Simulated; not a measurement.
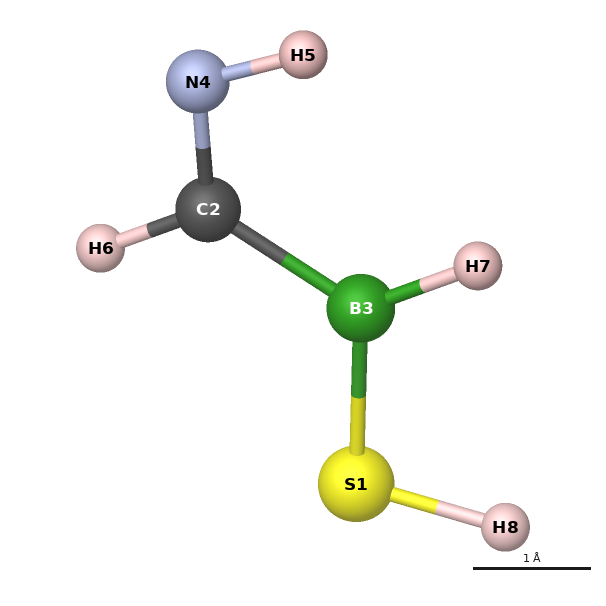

The view is orthographic, and the bar gives the scale. The computed structure is the end point of a PBE0-D4/def2-TZVP optimisation. No frequency run is at hand to confirm it as a minimum.

Give an XYZ file in the frame of the picture: x to the right, y up, z towards the viewer, origin at the mean of the atomic positions.

```xyz
8
CH4BNS
S    0.36  -1.81  -1.00
C   -0.91   0.54   0.05
B    0.40  -0.31  -0.06
N   -0.99   1.64   0.69
H   -0.09   1.87   1.12
H   -1.83   0.21  -0.44
H    1.41   0.06   0.47
H    1.64  -2.18  -0.83
```

The PBE0-D4/def2-TZVP run behind this (8 atoms in its input) took 20 s of wall time on 2 threads of Arm Neoverse V2. The host was shared with other jobs. The program was a development build.
